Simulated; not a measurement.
# SiC/Be2C/HfN: a contact from a semiconductor to a metal, part 3 of 6

Wanted: barrier heights, local density of states and T(E) for SiC/Be2C/HfN. The semiconductor is SiC zinc blende(111), undoped, with its far face capped by hydrogen, and the metal is HfN rock salt(111), with Be2C fluorite(111) between them (whole trilayers). After relaxation the nearest pair at the metal is N–Be at 1.65 Å, along the normal. The common net has a side of 3.097 Å, which strains the semiconductor by +0.0 %, the layer between by +1.1 % and the metal by -3.3 %, against typed lattice constants near PBE's. The first steps treat the bulk crystals alone.

PBE DFT, plane waves, PAW files (the session's first sound run).

So far. Step 2 (Layer spacing of the electrode, electrode SiC zinc …): Little changed from the start: no atom moved by 0.005 Å and no cell edge by 0.1 %.

### Step 4. Relaxation

System of this step: SiC/Be2C/HfN. The cell holds 21 atoms: 6 C, 3 Si, 6 Be, 3 N, 2 Hf and 1 H. Cell: a = 3.097 Å, b = 3.097 Å, c = 36.101 Å, α = 90.0°, β = 90.0°, γ = 120.0°. Vacuum lies along c.

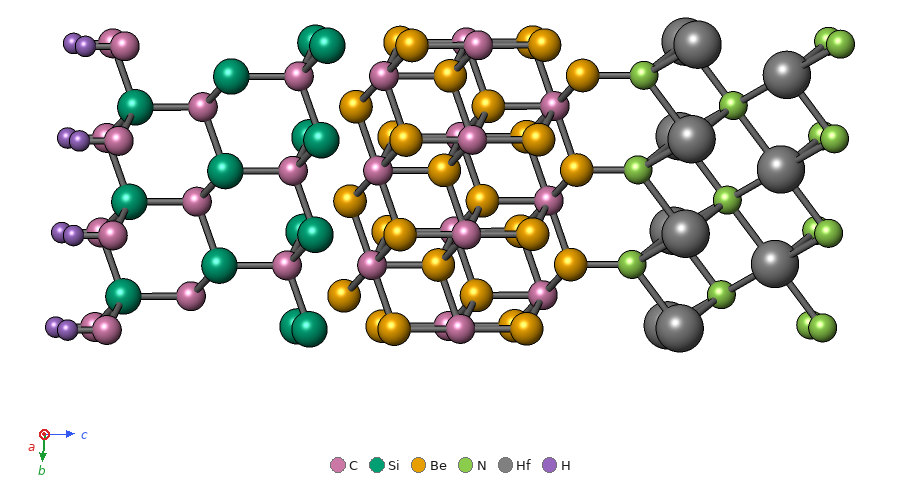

The cell of this step (carbon pink, silicon teal, beryllium orange, nitrogen green, hafnium grey, hydrogen purple). Bonds to atoms that aren't drawn are left out. 1×3×1 cells are drawn. Some periodic images of atoms are drawn too.

The bonds at the contact set its dipole, and with it the barrier heights, so the interface is relaxed first in a short slab. The dipole correction removes the field between the unlike outer faces.

input.yaml reads:

```yaml
crystal:
  lattice:
    - [3.097, 0.0, 0.0]
    - [-1.5485, 2.6820806755, 0.0]
    - [0.0, 0.0, 36.100589911]
  atoms:
    - { symbol: C, position: [0.0, 0.0, 0.221603027] }
    - { symbol: Si, position: [0.33333333, 0.66666667, 0.2391156713] }
    - { symbol: C, position: [0.33333333, 0.66666667, 0.2916536043] }
    - { symbol: Si, position: [0.66666667, 0.33333333, 0.3091662487] }
    - { symbol: C, position: [0.66666667, 0.33333333, 0.3617041817] }
    - { symbol: Si, position: [0.0, 0.0, 0.3792168261] }
    - { symbol: Be, position: [0.33333333, 0.66666667, 0.4107668598] }
    - { symbol: C, position: [0.66666667, 0.33333333, 0.4279396567] }
    - { symbol: Be, position: [0.0, 0.0, 0.4451124536] }
    - { symbol: Be, position: [0.66666667, 0.33333333, 0.4794580474] }
    - { symbol: C, position: [0.0, 0.0, 0.4966308443] }
    - { symbol: Be, position: [0.33333333, 0.66666667, 0.5138036412] }
    - { symbol: Be, position: [0.0, 0.0, 0.548149235] }
    - { symbol: C, position: [0.33333333, 0.66666667, 0.5653220319] }
    - { symbol: Be, position: [0.66666667, 0.33333333, 0.5824948288] }
    - { symbol: "N", position: [0.66666667, 0.33333333, 0.6301394796] }
    - { symbol: Hf, position: [0.0, 0.0, 0.667203853] }
    - { symbol: "N", position: [0.33333333, 0.66666667, 0.7042682263] }
    - { symbol: Hf, position: [0.66666667, 0.33333333, 0.7413325997] }
    - { symbol: "N", position: [0.0, 0.0, 0.778396973] }
    - { symbol: H, position: [0.0, 0.0, 0.1911326108] }
kpoints:
  mp_grid: { grid: [8, 8, 1] }
scf:
  occupations: { method: fermi_dirac, width: 0.1 }
  max_iter: 150
hamiltonian:
  xc: pbe
efield:
  axis: 3
  dipole_correction: true
relax:
  f_tol: 0.04
  max_steps: 60
output:
  forces: true
```

Run with:

```
dft run input.yaml --threads 4 --pin off --max-ram 10240MiB --backend cpu --events-out ev --progress --plain --runs-dir out
```

Numbers of over 12 decimals in the logs are rounded to 6 here.

The log of the run:

```text
[...]
Crystal: 21 atoms, lattice volume = 299.866 Å³
Basis set: ecut = 420 eV, 5821 PW (Γ), exchange–correlation on 48×48×486 points (8 copies of the dense FFT grid, shifted against one another)
Bands: 79, of which v1, the nominal top of the filled ones, is band 58 counted from 1 (57 counted from 0)
Symmetry: 6 space group operations
[...]
k-points: 10 of 64 (time reversal used)
[...]
SCF iter   1: F=—  HF=-36582.360081 eV  |F-HF|=—  |Δ(HF+E_count)|=         —  Δρ=1.95e-2  dr2=4.59e1  ethr=1.77e-3  p=-0.215 e·Å  D=-1.30e-1 V/Å  ΔV_dip=4.69 eV  dr2_dipole=2.70e1  V_vac-E_F(+/−)=7.43/2.76 eV  ⟨swp⟩=10.7  Hψ=4639  notcnv=0  defer=46
efield: sawtooth ramp at fractional position 0.9348 (placed from the atoms, in the widest stretch of the axis that holds none; the zero of the levels goes with the place), width 0.1000; the density the first Hamiltonian is built on has a dipole p = -0.215 e·Å; the dipole correction subtracts the counter field D = -1.30e-1 V/Å, which shifts the + side's vacuum level by +4.69 eV against the − side's; the planar-averaged density in the ramp window peaks in size at 1.9e-4 e/Å³
[...]
SCF iter   2: F=—  HF=-36585.057580 eV  |F-HF|=—  |Δ(HF+E_count)|=    2.70e0  Δρ=7.19e-2  dr2=3.73e2  ethr=1.77e-3  p=-0.228 e·Å  D=-1.38e-1 V/Å  ΔV_dip=4.97 eV  dr2_dipole=2.30e2  V_vac-E_F(+/−)=9.16/4.19 eV  ⟨swp⟩=4.2  Hψ=1677  notcnv=0  defer=100  recentre
[...]
SCF iter  11: F=-36581.542283 eV  HF=-36581.542285 eV  |F-HF|=2.23e-6  |Δ(HF+E_count)|=   6.13e-7  Δρ=1.46e-5  dr2=2.65e-6  ethr=3.45e-8  p=-0.224 e·Å  D=-1.35e-1 V/Å  ΔV_dip=4.88 eV  dr2_dipole=2.37e-8  V_vac-E_F(+/−)=8.19/3.32 eV  ⟨swp⟩=3.0  Hψ=2513  notcnv=0
SCF 1 converged in 11 iterations: F = -36581.542283 eV  dr2 = 2.65e-6
[...]
relax step   1: F+E_penalty+E_count = -36581.54228288 eV  Δ(F+E_penalty+E_count) = +0.000e0 eV  max|allowed force component| = 6.229e0 eV/Å  Δτ_max = 0.0000 Å  (11 SCF iters, dr2 threshold 4.00e-5 eV, accepted)
[...]
SCF iter   1: F=—  HF=-36585.996720 eV  |F-HF|=—  |Δ(HF+E_count)|=         —  Δρ=2.91e-2  dr2=1.38e1  ethr=3.10e-3  p=-0.224 e·Å  D=-1.35e-1 V/Å  ΔV_dip=4.88 eV  dr2_dipole=6.71e0  V_vac-E_F(+/−)=8.50/3.63 eV  ⟨swp⟩=6.0  Hψ=2988  notcnv=0  defer=60
efield: sawtooth ramp at fractional position 0.9348 (handed on by an earlier solve), width 0.1000; the density the first Hamiltonian is built on has a dipole p = -0.224 e·Å; the dipole correction subtracts the counter field D = -1.35e-1 V/Å, which shifts the + side's vacuum level by +4.88 eV against the − side's; the planar-averaged density in the ramp window peaks in size at 1.0e-6 e/Å³
[...]
SCF iter   2: F=—  HF=-36623.324354 eV  |F-HF|=—  |Δ(HF+E_count)|=    3.73e1  Δρ=1.39e-1  dr2=2.19e3  ethr=3.10e-3  p=-0.645 e·Å  D=-3.89e-1 V/Å  ΔV_dip=14.04 eV  dr2_dipole=2.07e3  V_vac-E_F(+/−)=13.54/-0.50 eV  ⟨swp⟩=4.3  Hψ=1848  notcnv=1  defer=116  recentre
[...]
SCF iter  14: F=-36585.052641 eV  HF=-36585.052698 eV  |F-HF|=5.64e-5  |Δ(HF+E_count)|=   1.81e-7  Δρ=3.10e-5  dr2=3.81e-5  ethr=8.62e-8  p=-0.227 e·Å  D=-1.37e-1 V/Å  ΔV_dip=4.94 eV  dr2_dipole=1.99e-5  V_vac-E_F(+/−)=8.07/3.13 eV  ⟨swp⟩=3.7  Hψ=2666  notcnv=0
SCF 2 converged in 14 iterations: F = -36585.052641 eV  dr2 = 3.81e-5
relax step   2: F+E_penalty+E_count = -36585.05264144 eV  Δ(F+E_penalty+E_count) = -3.510e0 eV  max|allowed force component| = 3.382e0 eV/Å  Δτ_max = 0.1943 Å  (14 SCF iters, dr2 threshold 1.00e-4 eV, accepted)
[...]
SCF iter   8: F=-36586.298135 eV  HF=-36586.298169 eV  |F-HF|=3.41e-5  |Δ(HF+E_count)|=   4.15e-6  Δρ=4.44e-5  dr2=3.82e-5  ethr=8.62e-8  p=-0.214 e·Å  D=-1.29e-1 V/Å  ΔV_dip=4.66 eV  dr2_dipole=3.57e-7  V_vac-E_F(+/−)=7.87/3.21 eV  ⟨swp⟩=3.2  Hψ=3070  notcnv=0
SCF 3 converged in 8 iterations: F = -36586.298135 eV  dr2 = 3.82e-5
relax step   3: F+E_penalty+E_count = -36586.29813466 eV  Δ(F+E_penalty+E_count) = -1.245e0 eV  max|allowed force component| = 1.623e0 eV/Å  Δτ_max = 0.1946 Å  (8 SCF iters, dr2 threshold 1.00e-4 eV, accepted)
[...]
relax step   4: F+E_penalty+E_count = -36586.80975833 eV  Δ(F+E_penalty+E_count) = -5.116e-1 eV  max|allowed force component| = 7.275e-1 eV/Å  Δτ_max = 0.1972 Å  (8 SCF iters, dr2 threshold 1.00e-4 eV, accepted)
[...]
relax step   5: F+E_penalty+E_count = -36587.03020323 eV  Δ(F+E_penalty+E_count) = -2.204e-1 eV  max|allowed force component| = 2.429e-1 eV/Å  Δτ_max = 0.2000 Å  (7 SCF iters, dr2 threshold 1.00e-4 eV, accepted)
[...]
relax step   6: F+E_penalty+E_count = -36587.11444022 eV  Δ(F+E_penalty+E_count) = -8.424e-2 eV  max|allowed force component| = 1.955e-1 eV/Å  Δτ_max = 0.2000 Å  (9 SCF iters, dr2 threshold 6.58e-6 eV, accepted)
[...]
relax step   7: F+E_penalty+E_count = -36587.12069786 eV  Δ(F+E_penalty+E_count) = -6.258e-3 eV  max|allowed force component| = 1.248e-1 eV/Å  Δτ_max = 0.0539 Å  (8 SCF iters, dr2 threshold 4.26e-6 eV, accepted)
[...]
relax step   8: F+E_penalty+E_count = -36587.12177305 eV  Δ(F+E_penalty+E_count) = -1.075e-3 eV  max|allowed force component| = 2.891e-2 eV/Å  Δτ_max = 0.0109 Å  (7 SCF iters, dr2 threshold 6.35e-6 eV, accepted)
[...]
SCF iter   3: F=-36587.121774 eV  HF=-36587.121774 eV  |F-HF|=6.68e-8  |Δ(HF+E_count)|=   3.39e-8  Δρ=3.51e-6  dr2=8.66e-8  ethr=8.62e-11  p=-0.221 e·Å  D=-1.34e-1 V/Å  ΔV_dip=4.82 eV  dr2_dipole=1.47e-8  V_vac-E_F(+/−)=7.92/3.10 eV  ⟨swp⟩=6.0  Hψ=3092  notcnv=0
SCF 9 converged in 3 iterations: F = -36587.121774 eV  dr2 = 8.66e-8
relax step   9: F+E_penalty+E_count = -36587.12177371 eV  Δ(F+E_penalty+E_count) = -6.568e-7 eV  max|allowed force component| = 2.875e-2 eV/Å  Δτ_max = 0.0000 Å  (3 SCF iters, accepted)
SCF converged after 3 iterations
Free energy (F): -36587.121774 eV
[...]
Internal energy: -36586.943062 eV  (E = F + TS)
E sigma→0 (E₀):  -36587.032418 eV
Entropy (-TS):   -0.178712 eV (-8.510 meV/atom)
Fermi energy:    5.196133 eV
Dipole field:    D = -0.133744 V/Å  (p = -0.221637 e·Å, saw-weighted, corrected)
Work function:   Φ+ = 7.9252 eV   Φ− = 3.0969 eV
Levels:          The Fermi level and band energies are counted from a zero that moves with the ramp; work functions are not
[...]
--- Forces (eV/Å), atoms counted from 1 ---
  atom   1  C     -0.00000000    -0.00000000     0.00176797
  atom   2  Si    -0.00000000     0.00000000    -0.00250540
  atom   3  C      0.00000000    -0.00000000     0.00807578
  atom   4  Si     0.00000000     0.00000000    -0.00777195
  atom   5  C      0.00000000    -0.00000000     0.00389743
  atom   6  Si     0.00000000     0.00000000    -0.00825703
  atom   7  Be     0.00000000    -0.00000000    -0.01500516
  atom   8  C     -0.00000000     0.00000000     0.02876419
  atom   9  Be     0.00000000     0.00000000     0.00475232
  atom  10  Be     0.00000000    -0.00000000    -0.02154794
  atom  11  C     -0.00000000    -0.00000000     0.01373068
  atom  12  Be     0.00000000     0.00000000    -0.01081009
  atom  13  Be     0.00000000    -0.00000000     0.00128864
  atom  14  C      0.00000000    -0.00000000     0.00034063
  atom  15  Be    -0.00000000     0.00000000    -0.00060624
  atom  16  N      0.00000000     0.00000000     0.01292310
  atom  17  Hf     0.00000000     0.00000000    -0.01409134
  atom  18  N      0.00000000    -0.00000000     0.00697193
  atom  19  Hf     0.00000000    -0.00000000    -0.00219383
  atom  20  N      0.00000000    -0.00000000     0.00106786
  atom  21  H      0.00000000     0.00000000    -0.00052491
  max |Σ_I F_I| component: 2.67e-4 eV/Å
--- Relaxed structure (9 steps of the walk, 9 accepted, 0 SCFs on fresh bases) ---
  F+E_penalty+E_count = -36587.12177371 eV   max|allowed force component| = 2.875e-2 eV/Å
  atoms:
    - { symbol: C, position: [-6.985149020983374e-18, -3.1720657842740236e-17, 0.199464] }
    - { symbol: Si, position: [0.333333, 0.666667, 0.215980] }
    - { symbol: C, position: [0.333333, 0.666667, 0.268530] }
    - { symbol: Si, position: [0.666667, 0.333333, 0.286056] }
    - { symbol: C, position: [0.666667, 0.333333, 0.338824] }
    - { symbol: Si, position: [-8.489490465978355e-18, -3.1720657842740236e-17, 0.356071] }
    - { symbol: Be, position: [0.333333, 0.666667, 0.421916] }
    - { symbol: C, position: [0.666667, 0.333333, 0.437075] }
    - { symbol: Be, position: [3.940031739344476e-17, -3.172065784274024e-17, 0.454014] }
    - { symbol: Be, position: [0.666667, 0.333333, 0.491198] }
    - { symbol: C, position: [4.048798326205405e-17, -3.172065784274026e-17, 0.506260] }
    - { symbol: Be, position: [0.333333, 0.666667, 0.525780] }
    - { symbol: Be, position: [4.8155689971947024e-17, -3.172065784274024e-17, 0.562910] }
    - { symbol: C, position: [0.333333, 0.666667, 0.575630] }
    - { symbol: Be, position: [0.666667, 0.333333, 0.600305] }
    - { symbol: N, position: [0.666667, 0.333333, 0.646038] }
    - { symbol: Hf, position: [3.935584309126889e-17, -3.172065784273362e-17, 0.676076] }
    - { symbol: N, position: [0.333333, 0.666667, 0.713725] }
    - { symbol: Hf, position: [0.666667, 0.333333, 0.757249] }
    - { symbol: N, position: [3.2492009234690334e-17, -3.172065784273697e-17, 0.782676] }
    - { symbol: H, position: [-7.22824926133269e-18, -3.1720657842740236e-17, 0.168831] }
```

Run time: 61 s. Hardware: 4 threads of Arm Neoverse V1, shared host; peak memory 0.91 GiB.

Relaxation path:

| step | energy less that of the first step (eV) | largest force component (eV/Å) |
| --- | --- | --- |
| 1 | 0.0000 | 6.2292 |
| 2 | -3.5104 | 3.3815 |
| 3 | -4.7559 | 1.6234 |
| 4 | -5.2675 | 0.7275 |
| 5 | -5.4879 | 0.2429 |
| 6 | -5.5722 | 0.1955 |
| 7 | -5.5784 | 0.1248 |
| 8 | -5.5795 | 0.0289 |
| 9 | -5.5795 | 0.0288 |

The run keeps the 6 symmetry operations that it works with, so distortions that break them were not tested.

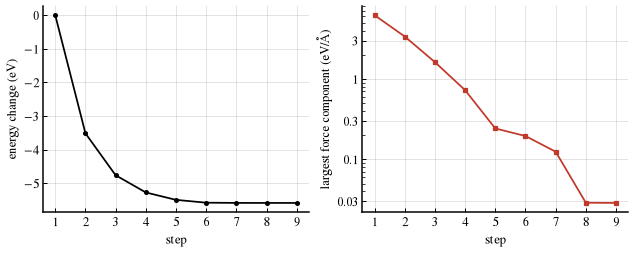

Energy and largest force along the relaxation.

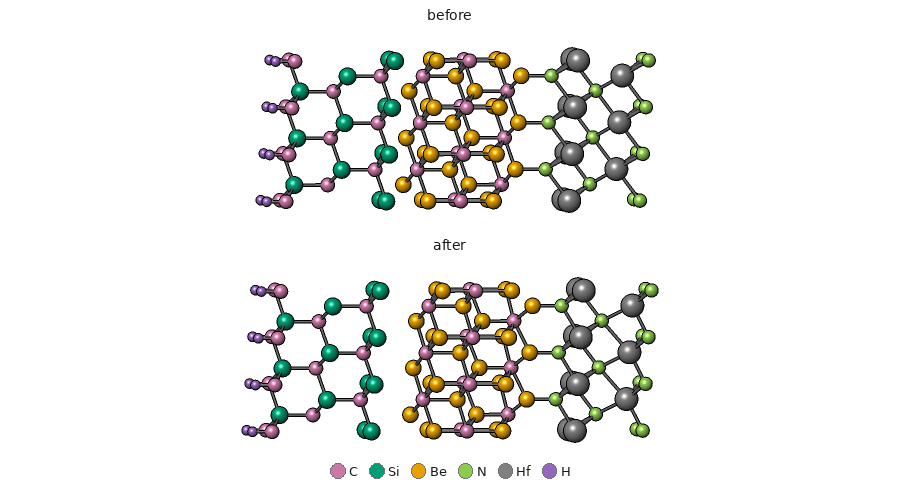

Before and after, at one scale. Bonds to atoms that aren't drawn are left out.

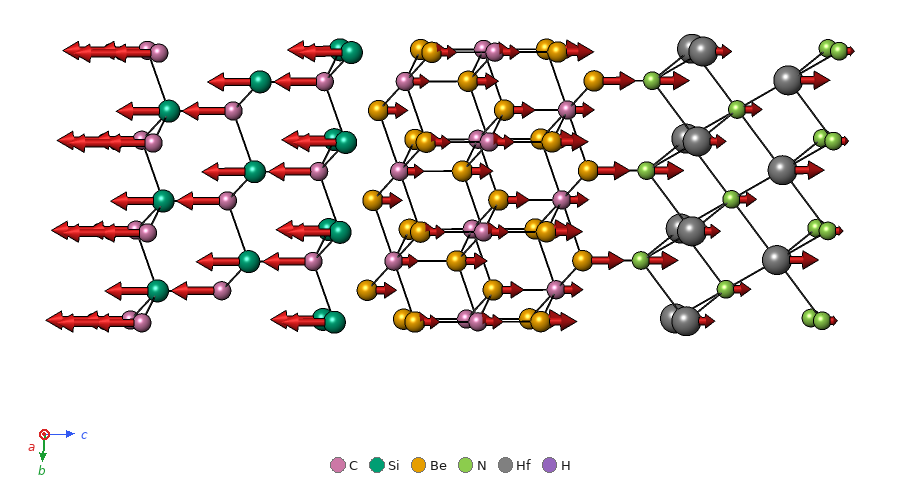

Displacements in the relaxation, exaggerated; the longest in the cell stands for 0.84 Å. Bonds to atoms that aren't drawn are left out. 1×3×1 cells are drawn. Some periodic images of atoms are drawn too.

The atoms that moved most (Å):

| atom | dx | dy | dz | length |
| --- | --- | --- | --- | --- |
| Si6 | 0.000 | 0.000 | -0.836 | 0.836 |
| Si2 | 0.000 | 0.000 | -0.835 | 0.835 |
| C3 | 0.000 | 0.000 | -0.835 | 0.835 |
| Si4 | 0.000 | 0.000 | -0.834 | 0.834 |
| C5 | 0.000 | 0.000 | -0.826 | 0.826 |
| H21 | 0.000 | 0.000 | -0.805 | 0.805 |
| C1 | 0.000 | 0.000 | -0.799 | 0.799 |
| Be15 | 0.000 | 0.000 | 0.643 | 0.643 |

Numbers from this step:

```yaml
free_energy: -36587.1218 eV
fermi_energy: 5.196 eV
work_function_upper_face: 7.925 eV
work_function_lower_face: 3.097 eV
dipole_moment: -0.2216 e·Å
dipole_field: -0.1337 V/Å
```

The largest force component on a free atom ends at 0.029 eV/Å. The work functions of the outer faces are 3.10 and 7.93 eV.

[end of part 3 of 6]

[Logs are printed without paths, hosts, clocks, repeated set-up lines and the standing remarks that a program may print on its own settings, such as how far it seeks lower states.]

[Hosts, paths, dates, database ids (printed as entryN), source tags and the programs' standing remarks are cut or masked in the printed files.]
